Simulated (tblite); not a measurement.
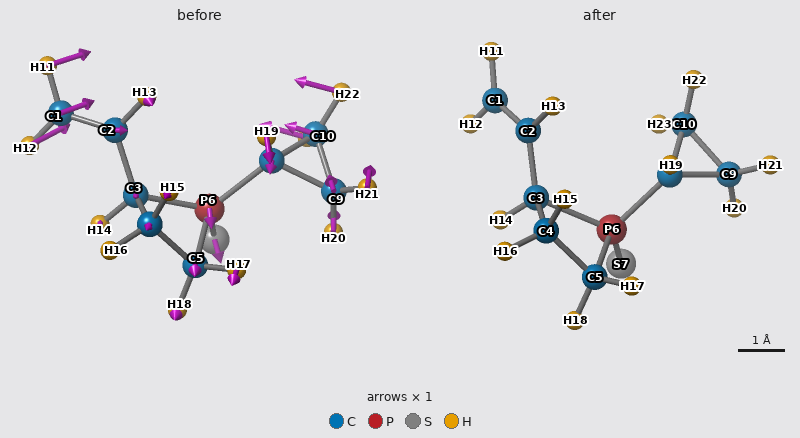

The structure of C$_{8}$H$_{13}$PS before (left) and after (right) a relaxation, at one scale. The purple arrows give the displacements, at their true length.

The picture is a ball-and-stick view, seen at a tilt.

These are results of GFN2-xTB geometry optimisation, gas phase in tblite, not measurements. 

Question: Summarise the run.

Answer: After 198 geometry steps the energy has fallen by 50.8 kcal/mol. The largest move after the best rigid fit is that of an H atom, 1.26 Å. By element the largest moves are H 1.26 Å, C 0.89 Å, S 0.55 Å, P 0.48 Å. Near-neighbour distances that change, for instance: P–S 1.721 → 1.933 Å, C–P 1.774 → 1.892 Å, C–C 1.498 → 1.542 Å, C–H 1.122 → 1.083 Å. Bond angles that change, for instance: C–P–C 118.2° → 105.9°, C–C–C 89.3° → 98.5°, C–P–S 113.9° → 122.8°. Among other motions, torsion angles change about C–P by about 35°, C–C by about 25°.
